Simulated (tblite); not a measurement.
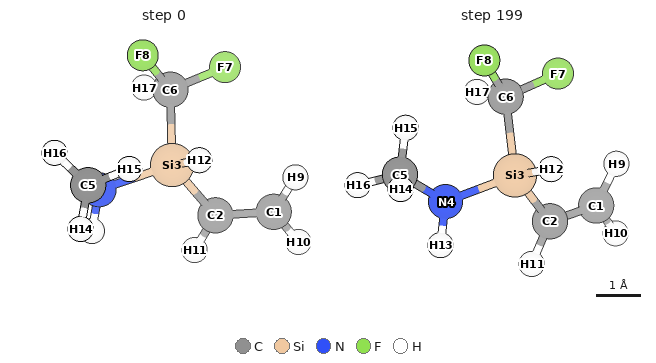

The structure of C4H9F2NSi before (left) and after (right) a relaxation, at one scale.

A ball-and-stick model, seen at a tilt.

These are results of tblite 0.8.0, GFN2-xTB geometry optimisation, gas phase, not measurements. 

Question: Summarise the run.

Answer: H15 moves most after the best rigid fit: 1.72 Å. Largest moves by element: H 1.72 Å, Si 0.60 Å, N 0.60 Å, F 0.58 Å, C 0.56 Å. Near-neighbour distances that change, for instance: Si3–N4 1.798 → 1.716 Å, Si3–C6 1.862 → 1.942 Å, C2–Si3 1.813 → 1.878 Å, C5–H15 1.122 → 1.086 Å. Among the angles between lasting bonds that change: Si3–N4–C5 107.1° → 125.3°, N4–Si3–H12 105.8° → 118.6°, C2–Si3–N4 113.5° → 105.9°. Among other motions, groups turn about C2–Si3 by about 25°. Over 199 geometry steps the energy falls by 0.962 eV.

Cost: the GFN2-xTB geometry optimisation behind this (17 atoms in its input) took 5 s of wall time on one thread of Intel Xeon at 2.5 GHz, with a peak memory of 0.18 GiB. The host was shared with other jobs, which can slow a run.
